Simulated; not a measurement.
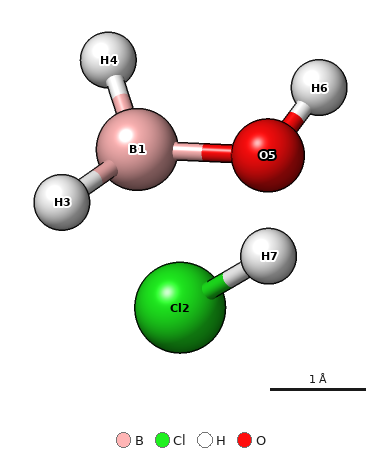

The starting structure (ball-and-stick view, seen at a tilt; atoms are numbered from 1 in the order of the input).

## BH$_{4}$ClO: molecular dynamics (part 1 of 5)

System: BH$_{4}$ClO.
Method: RKS LDA/def2-SVP.

It belongs to a series of runs on one base structure; here: dynamics from the highest image of the converged band. Figures and captions count atoms from 1; the log counts them from 0 in places.

## The input
```yaml
crystal:
  periodic: [false, false, false]
  atoms:
    - { symbol: B, position_ang: [0.038618, -0.33049, -0.0832] }
    - { symbol: Cl, position_ang: [-0.042292, 0.157111, 2.095322] }
    - { symbol: H, position_ang: [1.092972, 0.194417, -0.3744] }
    - { symbol: H, position_ang: [-1.031733, 0.04753, -0.526483] }
    - { symbol: O, position_ang: [0.149432, -1.733229, 0.268839] }
    - { symbol: H, position_ang: [-0.705166, -2.196083, 0.162292] }
    - { symbol: H, position_ang: [0.14767, -1.168856, 1.548329] }
basis:
  gaussian: { orbitals: def2-SVP }
hamiltonian:
  xc: lda
md:
  timestep: 0.5
  n_steps: 200
  ensemble: nve
  temperature: 100.0
  initial_velocities: maxwell_boltzmann
  seed: 6683
```

Run on 1 thread of Intel Xeon (Sapphire Rapids), 32 GiB of memory available, shared host.

Launch command:
```bash
dft run input.yaml --threads 1 --pin off --max-ram 2048MiB --backend cpu --events-out ev --progress --plain --runs-dir out
```

## Output
```
Engine: dft, x86_64-unknown-linux-gnu
Functional definition: SPW92
  exchange = slater_x
  correlation = pw_c
724 factors; their error is unknown
mean field evaluation 1: about -15236.8535 eV, gradient 4.8e1 eV
mean field evaluation 2: about -15219.7252 eV, gradient 1.0e2 eV
mean field evaluation 4: about -15241.6199 eV, gradient 4.5e0 eV
mean field evaluation 8: about -15241.6509 eV, gradient 8.9e-2 eV
mean field -15241.65092673 eV, -560.1203403953 hartree, gradient 2.7e-5 eV, S^2 0.000000; 0 other end points of the search recorded, 0 dependent functions left out
the calculation of the forces begins
reference -15241.65095264 eV, -560.1203413473 hartree; 17, 17 occupied and 49, 49 virtual orbitals, 724 factors
md step     0: t =     0.00 fs  T =   100.0 K  F+E_penalty+E_count = -15241.65092673 eV  E_kin = 0.064630 eV  conserved = -15241.58629673 eV  (25 SCF iters)
these checks for a lower state are left out or cut short: starts, cluster_reference, orbital_swaps, neighbouring_geometries, increment
724 factors; their error is unknown
mean field evaluation 16: about -15241.6717 eV, gradient 5.2e-1 eV
mean field -15241.64981527 eV, -560.1202995499 hartree, gradient 1.4e-5 eV, S^2 0.000000; 0 other end points of the search recorded, 0 dependent functions left out
the calculation of the forces begins
reference -15241.64984117 eV, -560.1203005016 hartree; 17, 17 occupied and 49, 49 virtual orbitals, 724 factors
md step     1: t =     0.50 fs  T =    98.3 K  F+E_penalty+E_count = -15241.64981527 eV  E_kin = 0.063544 eV  conserved = -15241.58627163 eV  (28 SCF iters)
[... from here on the SCF iterations and repeated set-up lines of each step are left out, up to the last step ...]
md step     2: t =     1.00 fs  T =    93.6 K  F+E_penalty+E_count = -15241.64671546 eV  E_kin = 0.060500 eV  conserved = -15241.58621496 eV  (28 SCF iters)
md step     3: t =     1.50 fs  T =    87.2 K  F+E_penalty+E_count = -15241.64249623 eV  E_kin = 0.056350 eV  conserved = -15241.58614601 eV  (28 SCF iters)
md step     4: t =     2.00 fs  T =    80.7 K  F+E_penalty+E_count = -15241.63822456 eV  E_kin = 0.052137 eV  conserved = -15241.58608712 eV  (29 SCF iters)
md step     5: t =     2.50 fs  T =    75.5 K  F+E_penalty+E_count = -15241.63482000 eV  E_kin = 0.048765 eV  conserved = -15241.58605460 eV  (29 SCF iters)
md step     6: t =     3.00 fs  T =    72.3 K  F+E_penalty+E_count = -15241.63280027 eV  E_kin = 0.046747 eV  conserved = -15241.58605316 eV  (29 SCF iters)
md step     7: t =     3.50 fs  T =    71.4 K  F+E_penalty+E_count = -15241.63220335 eV  E_kin = 0.046127 eV  conserved = -15241.58607632 eV  (29 SCF iters)
md step     8: t =     4.00 fs  T =    72.1 K  F+E_penalty+E_count = -15241.63268186 eV  E_kin = 0.046570 eV  conserved = -15241.58611175 eV  (29 SCF iters)
md step     9: t =     4.50 fs  T =    73.6 K  F+E_penalty+E_count = -15241.63369147 eV  E_kin = 0.047544 eV  conserved = -15241.58614742 eV  (28 SCF iters)
md step    10: t =     5.00 fs  T =    75.0 K  F+E_penalty+E_count = -15241.63467808 eV  E_kin = 0.048503 eV  conserved = -15241.58617554 eV  (28 SCF iters)
md step    11: t =     5.50 fs  T =    75.8 K  F+E_penalty+E_count = -15241.63520237 eV  E_kin = 0.049009 eV  conserved = -15241.58619307 eV  (29 SCF iters)
md step    12: t =     6.00 fs  T =    75.5 K  F+E_penalty+E_count = -15241.63499052 eV  E_kin = 0.048790 eV  conserved = -15241.58620015 eV  (29 SCF iters)
md step    13: t =     6.50 fs  T =    73.9 K  F+E_penalty+E_count = -15241.63393420 eV  E_kin = 0.047736 eV  conserved = -15241.58619797 eV  (29 SCF iters)
md step    14: t =     7.00 fs  T =    71.0 K  F+E_penalty+E_count = -15241.63207239 eV  E_kin = 0.045885 eV  conserved = -15241.58618739 eV  (29 SCF iters)
md step    15: t =     7.50 fs  T =    67.2 K  F+E_penalty+E_count = -15241.62957734 eV  E_kin = 0.043409 eV  conserved = -15241.58616859 eV  (29 SCF iters)
md step    16: t =     8.00 fs  T =    62.8 K  F+E_penalty+E_count = -15241.62675041 eV  E_kin = 0.040609 eV  conserved = -15241.58614187 eV  (29 SCF iters)
md step    17: t =     8.50 fs  T =    58.7 K  F+E_penalty+E_count = -15241.62401694 eV  E_kin = 0.037908 eV  conserved = -15241.58610884 eV  (26 SCF iters)
md step    18: t =     9.00 fs  T =    55.4 K  F+E_penalty+E_count = -15241.62189958 eV  E_kin = 0.035826 eV  conserved = -15241.58607378 eV  (28 SCF iters)
md step    19: t =     9.50 fs  T =    54.0 K  F+E_penalty+E_count = -15241.62094835 eV  E_kin = 0.034904 eV  conserved = -15241.58604466 eV  (29 SCF iters)
md step    20: t =    10.00 fs  T =    55.1 K  F+E_penalty+E_count = -15241.62161659 eV  E_kin = 0.035585 eV  conserved = -15241.58603133 eV  (29 SCF iters)
md step    21: t =    10.50 fs  T =    58.9 K  F+E_penalty+E_count = -15241.62410462 eV  E_kin = 0.038062 eV  conserved = -15241.58604271 eV  (29 SCF iters)
md step    22: t =    11.00 fs  T =    65.2 K  F+E_penalty+E_count = -15241.62822526 eV  E_kin = 0.042144 eV  conserved = -15241.58608092 eV  (28 SCF iters)
md step    23: t =    11.50 fs  T =    73.1 K  F+E_penalty+E_count = -15241.63337306 eV  E_kin = 0.047235 eV  conserved = -15241.58613795 eV  (28 SCF iters)
md step    24: t =    12.00 fs  T =    81.2 K  F+E_penalty+E_count = -15241.63865139 eV  E_kin = 0.052455 eV  conserved = -15241.58619645 eV  (29 SCF iters)
md step    25: t =    12.50 fs  T =    88.1 K  F+E_penalty+E_count = -15241.64314338 eV  E_kin = 0.056908 eV  conserved = -15241.58623587 eV  (29 SCF iters)
md step    26: t =    13.00 fs  T =    92.8 K  F+E_penalty+E_count = -15241.64623185 eV  E_kin = 0.059991 eV  conserved = -15241.58624059 eV  (28 SCF iters)
md step    27: t =    13.50 fs  T =    95.4 K  F+E_penalty+E_count = -15241.64783972 eV  E_kin = 0.061633 eV  conserved = -15241.58620695 eV  (29 SCF iters)
md step    28: t =    14.00 fs  T =    96.5 K  F+E_penalty+E_count = -15241.64849047 eV  E_kin = 0.062347 eV  conserved = -15241.58614385 eV  (29 SCF iters)
md step    29: t =    14.50 fs  T =    97.6 K  F+E_penalty+E_count = -15241.64917090 eV  E_kin = 0.063102 eV  conserved = -15241.58606927 eV  (28 SCF iters)
md step    30: t =    15.00 fs  T =   100.6 K  F+E_penalty+E_count = -15241.65105056 eV  E_kin = 0.065047 eV  conserved = -15241.58600402 eV  (28 SCF iters)
md step    31: t =    15.50 fs  T =   107.1 K  F+E_penalty+E_count = -15241.65515640 eV  E_kin = 0.069191 eV  conserved = -15241.58596495 eV  (27 SCF iters)
md step    32: t =    16.00 fs  T =   117.8 K  F+E_penalty+E_count = -15241.66210623 eV  E_kin = 0.076146 eV  conserved = -15241.58596052 eV  (28 SCF iters)
md step    33: t =    16.50 fs  T =   133.0 K  F+E_penalty+E_count = -15241.67197534 eV  E_kin = 0.085987 eV  conserved = -15241.58598836 eV  (28 SCF iters)
md step    34: t =    17.00 fs  T =   152.1 K  F+E_penalty+E_count = -15241.68433186 eV  E_kin = 0.098294 eV  conserved = -15241.58603752 eV  (28 SCF iters)
md step    35: t =    17.50 fs  T =   173.8 K  F+E_penalty+E_count = -15241.69841848 eV  E_kin = 0.112327 eV  conserved = -15241.58609128 eV  (28 SCF iters)
md step    36: t =    18.00 fs  T =   196.9 K  F+E_penalty+E_count = -15241.71341825 eV  E_kin = 0.127284 eV  conserved = -15241.58613397 eV  (26 SCF iters)
md step    37: t =    18.50 fs  T =   220.6 K  F+E_penalty+E_count = -15241.72870398 eV  E_kin = 0.142546 eV  conserved = -15241.58615753 eV  (28 SCF iters)
md step    38: t =    19.00 fs  T =   244.2 K  F+E_penalty+E_count = -15241.74397191 eV  E_kin = 0.157807 eV  conserved = -15241.58616514 eV  (28 SCF iters)
md step    39: t =    19.50 fs  T =   267.7 K  F+E_penalty+E_count = -15241.75920400 eV  E_kin = 0.173034 eV  conserved = -15241.58617023 eV  (28 SCF iters)
md step    40: t =    20.00 fs  T =   291.3 K  F+E_penalty+E_count = -15241.77447670 eV  E_kin = 0.188287 eV  conserved = -15241.58618997 eV  (28 SCF iters)
md step    41: t =    20.50 fs  T =   314.8 K  F+E_penalty+E_count = -15241.78971187 eV  E_kin = 0.203475 eV  conserved = -15241.58623732 eV  (28 SCF iters)
md step    42: t =    21.00 fs  T =   337.6 K  F+E_penalty+E_count = -15241.80449926 eV  E_kin = 0.218187 eV  conserved = -15241.58631238 eV  (28 SCF iters)
md step    43: t =    21.50 fs  T =   358.5 K  F+E_penalty+E_count = -15241.81811038 eV  E_kin = 0.231713 eV  conserved = -15241.58639711 eV  (28 SCF iters)
md step    44: t =    22.00 fs  T =   376.5 K  F+E_penalty+E_count = -15241.82977412 eV  E_kin = 0.243319 eV  conserved = -15241.58645497 eV  (28 SCF iters)
md step    45: t =    22.50 fs  T =   391.1 K  F+E_penalty+E_count = -15241.83920611 eV  E_kin = 0.252766 eV  conserved = -15241.58643986 eV  (28 SCF iters)
md step    46: t =    23.00 fs  T =   403.7 K  F+E_penalty+E_count = -15241.84723497 eV  E_kin = 0.260913 eV  conserved = -15241.58632176 eV  (28 SCF iters)
md step    47: t =    23.50 fs  T =   417.8 K  F+E_penalty+E_count = -15241.85613563 eV  E_kin = 0.270009 eV  conserved = -15241.58612657 eV  (28 SCF iters)
md step    48: t =    24.00 fs  T =   438.1 K  F+E_penalty+E_count = -15241.86912962 eV  E_kin = 0.283174 eV  conserved = -15241.58595608 eV  (28 SCF iters)
md step    49: t =    24.50 fs  T =   468.6 K  F+E_penalty+E_count = -15241.88883028 eV  E_kin = 0.302884 eV  conserved = -15241.58594654 eV  (27 SCF iters)
md step    50: t =    25.00 fs  T =   509.2 K  F+E_penalty+E_count = -15241.91529357 eV  E_kin = 0.329127 eV  conserved = -15241.58616692 eV  (28 SCF iters)
md step    51: t =    25.50 fs  T =   554.8 K  F+E_penalty+E_count = -15241.94509940 eV  E_kin = 0.358551 eV  conserved = -15241.58654829 eV  (27 SCF iters)
md step    52: t =    26.00 fs  T =   596.5 K  F+E_penalty+E_count = -15241.97243622 eV  E_kin = 0.385517 eV  conserved = -15241.58691887 eV  (27 SCF iters)
md step    53: t =    26.50 fs  T =   625.9 K  F+E_penalty+E_count = -15241.99165717 eV  E_kin = 0.404538 eV  conserved = -15241.58711873 eV  (27 SCF iters)
md step    54: t =    27.00 fs  T =   638.4 K  F+E_penalty+E_count = -15241.99968512 eV  E_kin = 0.412600 eV  conserved = -15241.58708560 eV  (28 SCF iters)
md step    55: t =    27.50 fs  T =   634.6 K  F+E_penalty+E_count = -15241.99700297 eV  E_kin = 0.410144 eV  conserved = -15241.58685926 eV  (25 SCF iters)
md step    56: t =    28.00 fs  T =   619.8 K  F+E_penalty+E_count = -15241.98710456 eV  E_kin = 0.400570 eV  conserved = -15241.58653503 eV  (27 SCF iters)
md step    57: t =    28.50 fs  T =   601.7 K  F+E_penalty+E_count = -15241.97506830 eV  E_kin = 0.388857 eV  conserved = -15241.58621175 eV  (27 SCF iters)
md step    58: t =    29.00 fs  T =   588.0 K  F+E_penalty+E_count = -15241.96601689 eV  E_kin = 0.380053 eV  conserved = -15241.58596345 eV  (27 SCF iters)
md step    59: t =    29.50 fs  T =   585.0 K  F+E_penalty+E_count = -15241.96392368 eV  E_kin = 0.378090 eV  conserved = -15241.58583355 eV  (27 SCF iters)
md step    60: t =    30.00 fs  T =   595.8 K  F+E_penalty+E_count = -15241.97089304 eV  E_kin = 0.385052 eV  conserved = -15241.58584087 eV  (27 SCF iters)
md step    61: t =    30.50 fs  T =   620.2 K  F+E_penalty+E_count = -15241.98683417 eV  E_kin = 0.400843 eV  conserved = -15241.58599143 eV  (27 SCF iters)
md step    62: t =    31.00 fs  T =   654.6 K  F+E_penalty+E_count = -15242.00937785 eV  E_kin = 0.423096 eV  conserved = -15241.58628232 eV  (27 SCF iters)
md step    63: t =    31.50 fs  T =   692.1 K  F+E_penalty+E_count = -15242.03398376 eV  E_kin = 0.447292 eV  conserved = -15241.58669190 eV  (27 SCF iters)
md step    64: t =    32.00 fs  T =   723.0 K  F+E_penalty+E_count = -15242.05439919 eV  E_kin = 0.467248 eV  conserved = -15241.58715111 eV  (27 SCF iters)
md step    65: t =    32.50 fs  T =   737.1 K  F+E_penalty+E_count = -15242.06387572 eV  E_kin = 0.476364 eV  conserved = -15241.58751174 eV  (27 SCF iters)
md step    66: t =    33.00 fs  T =   727.2 K  F+E_penalty+E_count = -15242.05754067 eV  E_kin = 0.469984 eV  conserved = -15241.58755689 eV  (27 SCF iters)
md step    67: t =    33.50 fs  T =   693.9 K  F+E_penalty+E_count = -15242.03561807 eV  E_kin = 0.448499 eV  conserved = -15241.58711920 eV  (26 SCF iters)
md step    68: t =    34.00 fs  T =   648.8 K  F+E_penalty+E_count = -15242.00561806 eV  E_kin = 0.419317 eV  conserved = -15241.58630059 eV  (27 SCF iters)
md step    69: t =    34.50 fs  T =   610.9 K  F+E_penalty+E_count = -15241.98039199 eV  E_kin = 0.394817 eV  conserved = -15241.58557468 eV  (27 SCF iters)
md step    70: t =    35.00 fs  T =   596.4 K  F+E_penalty+E_count = -15241.97095994 eV  E_kin = 0.385475 eV  conserved = -15241.58548529 eV  (27 SCF iters)
md step    71: t =    35.50 fs  T =   607.4 K  F+E_penalty+E_count = -15241.97866926 eV  E_kin = 0.392551 eV  conserved = -15241.58611810 eV  (27 SCF iters)
md step    72: t =    36.00 fs  T =   629.8 K  F+E_penalty+E_count = -15241.99401254 eV  E_kin = 0.407015 eV  conserved = -15241.58699721 eV  (26 SCF iters)
md step    73: t =    36.50 fs  T =   643.6 K  F+E_penalty+E_count = -15242.00349562 eV  E_kin = 0.415938 eV  conserved = -15241.58755785 eV  (27 SCF iters)
md step    74: t =    37.00 fs  T =   635.1 K  F+E_penalty+E_count = -15241.99804010 eV  E_kin = 0.410455 eV  conserved = -15241.58758529 eV  (25 SCF iters)
md step    75: t =    37.50 fs  T =   602.4 K  F+E_penalty+E_count = -15241.97654783 eV  E_kin = 0.389330 eV  conserved = -15241.58721778 eV  (26 SCF iters)
md step    76: t =    38.00 fs  T =   553.1 K  F+E_penalty+E_count = -15241.94417756 eV  E_kin = 0.357465 eV  conserved = -15241.58671281 eV  (27 SCF iters)
md step    77: t =    38.50 fs  T =   498.7 K  F+E_penalty+E_count = -15241.90855380 eV  E_kin = 0.322287 eV  conserved = -15241.58626724 eV  (28 SCF iters)
md step    78: t =    39.00 fs  T =   449.7 K  F+E_penalty+E_count = -15241.87664628 eV  E_kin = 0.290672 eV  conserved = -15241.58597401 eV  (28 SCF iters)
md step    79: t =    39.50 fs  T =   413.6 K  F+E_penalty+E_count = -15241.85314917 eV  E_kin = 0.267292 eV  conserved = -15241.58585766 eV  (28 SCF iters)
md step    80: t =    40.00 fs  T =   393.1 K  F+E_penalty+E_count = -15241.83995526 eV  E_kin = 0.254035 eV  conserved = -15241.58592007 eV  (28 SCF iters)
md step    81: t =    40.50 fs  T =   386.7 K  F+E_penalty+E_count = -15241.83608447 eV  E_kin = 0.249926 eV  conserved = -15241.58615875 eV  (28 SCF iters)
md step    82: t =    41.00 fs  T =   388.7 K  F+E_penalty+E_count = -15241.83779204 eV  E_kin = 0.251243 eV  conserved = -15241.58654901 eV  (27 SCF iters)
md step    83: t =    41.50 fs  T =   390.1 K  F+E_penalty+E_count = -15241.83910858 eV  E_kin = 0.252107 eV  conserved = -15241.58700152 eV  (27 SCF iters)
md step    84: t =    42.00 fs  T =   380.7 K  F+E_penalty+E_count = -15241.83340618 eV  E_kin = 0.246078 eV  conserved = -15241.58732845 eV  (26 SCF iters)
md step    85: t =    42.50 fs  T =   354.5 K  F+E_penalty+E_count = -15241.81636885 eV  E_kin = 0.229083 eV  conserved = -15241.58728592 eV  (27 SCF iters)
md step    86: t =    43.00 fs  T =   313.8 K  F+E_penalty+E_count = -15241.78954654 eV  E_kin = 0.202793 eV  conserved = -15241.58675305 eV  (27 SCF iters)
md step    87: t =    43.50 fs  T =   272.0 K  F+E_penalty+E_count = -15241.76176076 eV  E_kin = 0.175796 eV  conserved = -15241.58596494 eV  (27 SCF iters)
md step    88: t =    44.00 fs  T =   247.2 K  F+E_penalty+E_count = -15241.74522004 eV  E_kin = 0.159738 eV  conserved = -15241.58548174 eV  (28 SCF iters)
md step    89: t =    44.50 fs  T =   249.9 K  F+E_penalty+E_count = -15241.74721971 eV  E_kin = 0.161506 eV  conserved = -15241.58571323 eV  (28 SCF iters)
md step    90: t =    45.00 fs  T =   275.1 K  F+E_penalty+E_count = -15241.76428183 eV  E_kin = 0.177809 eV  conserved = -15241.58647320 eV  (28 SCF iters)
md step    91: t =    45.50 fs  T =   305.8 K  F+E_penalty+E_count = -15241.78483105 eV  E_kin = 0.197655 eV  conserved = -15241.58717596 eV  (27 SCF iters)
md step    92: t =    46.00 fs  T =   325.4 K  F+E_penalty+E_count = -15241.79770774 eV  E_kin = 0.210299 eV  conserved = -15241.58740857 eV  (27 SCF iters)
md step    93: t =    46.50 fs  T =   327.0 K  F+E_penalty+E_count = -15241.79852452 eV  E_kin = 0.211348 eV  conserved = -15241.58717663 eV  (25 SCF iters)
md step    94: t =    47.00 fs  T =   314.6 K  F+E_penalty+E_count = -15241.79003479 eV  E_kin = 0.203313 eV  conserved = -15241.58672222 eV  (26 SCF iters)
md step    95: t =    47.50 fs  T =   297.8 K  F+E_penalty+E_count = -15241.77876215 eV  E_kin = 0.192489 eV  conserved = -15241.58627332 eV  (27 SCF iters)
md step    96: t =    48.00 fs  T =   287.1 K  F+E_penalty+E_count = -15241.77151046 eV  E_kin = 0.185564 eV  conserved = -15241.58594676 eV  (28 SCF iters)
md step    97: t =    48.50 fs  T =   290.3 K  F+E_penalty+E_count = -15241.77338006 eV  E_kin = 0.187602 eV  conserved = -15241.58577797 eV  (28 SCF iters)
md step    98: t =    49.00 fs  T =   311.4 K  F+E_penalty+E_count = -15241.78704003 eV  E_kin = 0.201266 eV  conserved = -15241.58577447 eV  (28 SCF iters)
md step    99: t =    49.50 fs  T =   350.6 K  F+E_penalty+E_count = -15241.81251352 eV  E_kin = 0.226571 eV  conserved = -15241.58594226 eV  (28 SCF iters)
md step   100: t =    50.00 fs  T =   403.5 K  F+E_penalty+E_count = -15241.84708862 eV  E_kin = 0.260812 eV  conserved = -15241.58627650 eV  (28 SCF iters)
md step   101: t =    50.50 fs  T =   462.2 K  F+E_penalty+E_count = -15241.88547980 eV  E_kin = 0.298748 eV  conserved = -15241.58673154 eV  (28 SCF iters)
md step   102: t =    51.00 fs  T =   516.0 K  F+E_penalty+E_count = -15241.92067841 eV  E_kin = 0.333492 eV  conserved = -15241.58718688 eV  (26 SCF iters)
md step   103: t =    51.50 fs  T =   554.7 K  F+E_penalty+E_count = -15241.94594014 eV  E_kin = 0.358496 eV  conserved = -15241.58744426 eV  (26 SCF iters)
md step   104: t =    52.00 fs  T =   573.3 K  F+E_penalty+E_count = -15241.95783847 eV  E_kin = 0.370534 eV  conserved = -15241.58730447 eV  (27 SCF iters)
md step   105: t =    52.50 fs  T =   576.1 K  F+E_penalty+E_count = -15241.95910008 eV  E_kin = 0.372357 eV  conserved = -15241.58674301 eV  (27 SCF iters)
md step   106: t =    53.00 fs  T =   576.5 K  F+E_penalty+E_count = -15241.95864506 eV  E_kin = 0.372590 eV  conserved = -15241.58605528 eV  (27 SCF iters)
md step   107: t =    53.50 fs  T =   589.9 K  F+E_penalty+E_count = -15241.96697247 eV  E_kin = 0.381250 eV  conserved = -15241.58572283 eV  (28 SCF iters)
md step   108: t =    54.00 fs  T =   623.7 K  F+E_penalty+E_count = -15241.98909821 eV  E_kin = 0.403106 eV  conserved = -15241.58599206 eV  (26 SCF iters)
md step   109: t =    54.50 fs  T =   672.1 K  F+E_penalty+E_count = -15242.02100331 eV  E_kin = 0.434373 eV  conserved = -15241.58663069 eV  (28 SCF iters)
md step   110: t =    55.00 fs  T =   720.6 K  F+E_penalty+E_count = -15242.05292719 eV  E_kin = 0.465740 eV  conserved = -15241.58718673 eV  (28 SCF iters)
md step   111: t =    55.50 fs  T =   755.9 K  F+E_penalty+E_count = -15242.07595413 eV  E_kin = 0.488554 eV  conserved = -15241.58740014 eV  (28 SCF iters)
md step   112: t =    56.00 fs  T =   771.8 K  F+E_penalty+E_count = -15242.08609493 eV  E_kin = 0.498791 eV  conserved = -15241.58730423 eV  (26 SCF iters)
md step   113: t =    56.50 fs  T =   769.1 K  F+E_penalty+E_count = -15242.08414256 eV  E_kin = 0.497086 eV  conserved = -15241.58705673 eV  (28 SCF iters)
md step   114: t =    57.00 fs  T =   753.1 K  F+E_penalty+E_count = -15242.07348843 eV  E_kin = 0.486708 eV  conserved = -15241.58678038 eV  (28 SCF iters)
```

Time and hardware: the LDA/def2-SVP dynamics run behind this (7 atoms in its input) took 2.3 min of wall time on one thread of Intel Xeon Platinum 8488C (Sapphire Rapids). The machine was shared, so the time is rough. The program was a development build.
